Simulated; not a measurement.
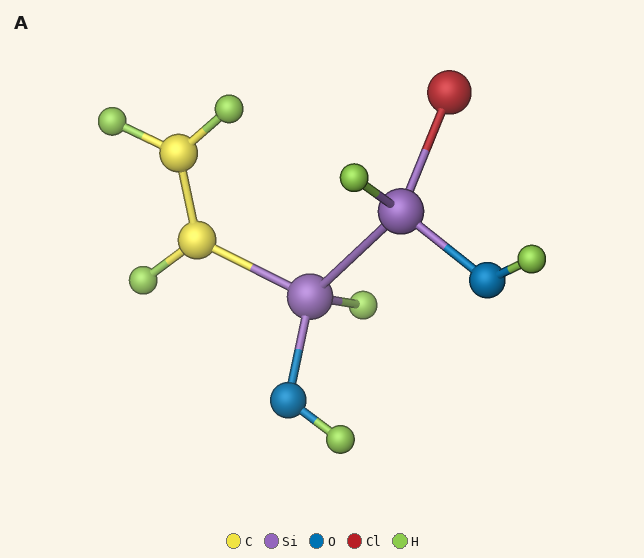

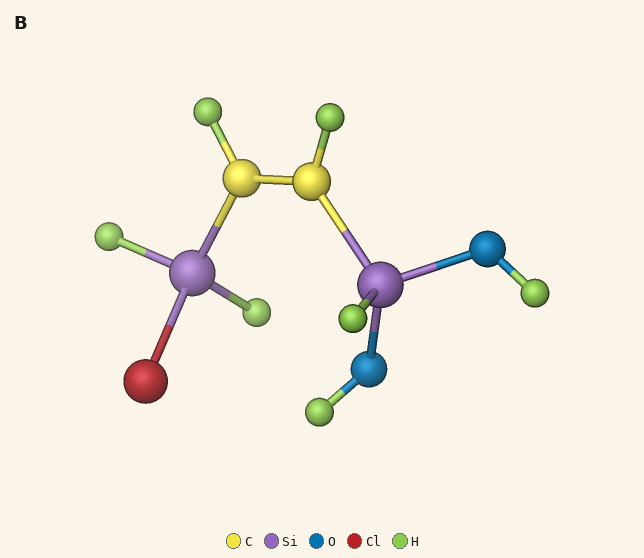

2 stationary structures of one formula. Geometries: PBE0-D4/def2-TZVP. Electronic energies: ωB97M-V/def2-TZVPP, without zero-point energy. No frequency run is at hand to confirm each as a minimum. Each is one conformer, not always the lowest.

**Are they conformers, stereoisomers or constitutional isomers?**

They are constitutional isomers of C2H7ClO2Si2: A `C=C[Si@H](O)[Si@@H](O)Cl`, B `O[SiH](O)/C=C\[SiH2]Cl`.

**Rank them by energy, lowest first.**

B is lowest; A lies 6.4 kcal/mol above it.

Give E(B) − E(A) in kcal/mol at these levels too: RHF-CCSD(T) (frozen core)/def2-TZVPP; B2PLYP (frozen core)/def2-TZVPP; CCSD(T)/CBS (MP2 limit from def2-TZVPP and def2-QZVPP plus CCSD(T) − MP2); r2SCAN-D4/def2-TZVPP; PBE0-D4/def2-TZVPP; ωB97M-V/def2-TZVPP; PBE-D4/def2-TZVPP; PBE0-D4/def2-TZVP.

```json
{"level": "RHF-CCSD(T) (frozen core)/def2-TZVPP", "E(B) − E(A) (kcal/mol)": "−5.7"}
{"level": "B2PLYP (frozen core)/def2-TZVPP", "E(B) − E(A) (kcal/mol)": "−5.1"}
{"level": "CCSD(T)/CBS (MP2 limit from def2-TZVPP and def2-QZVPP plus CCSD(T) − MP2)", "E(B) − E(A) (kcal/mol)": "−5.5"}
{"level": "r2SCAN-D4/def2-TZVPP", "E(B) − E(A) (kcal/mol)": "−5.0"}
{"level": "PBE0-D4/def2-TZVPP", "E(B) − E(A) (kcal/mol)": "−3.5"}
{"level": "ωB97M-V/def2-TZVPP", "E(B) − E(A) (kcal/mol)": "−6.4"}
{"level": "PBE-D4/def2-TZVPP", "E(B) − E(A) (kcal/mol)": "−2.6"}
{"level": "PBE0-D4/def2-TZVP", "E(B) − E(A) (kcal/mol)": "−3.6"}
```

Time and hardware: 14 of the runs behind this (inputs of 14 atoms) needed 1.9 to 43 s of wall time each (median 4.5 s), on one NVIDIA H100 GPU, with 2 threads of AMD EPYC 7R13. Of these: PBE0-D4/def2-TZVPP single point (2 runs), 1.9 to 3.4 s each; PBE0-D4/def2-TZVP relaxation (2 runs), 37 to 43 s each. This isn't a like-for-like benchmark. The hosts and some GPUs were shared, and the program was a development build.
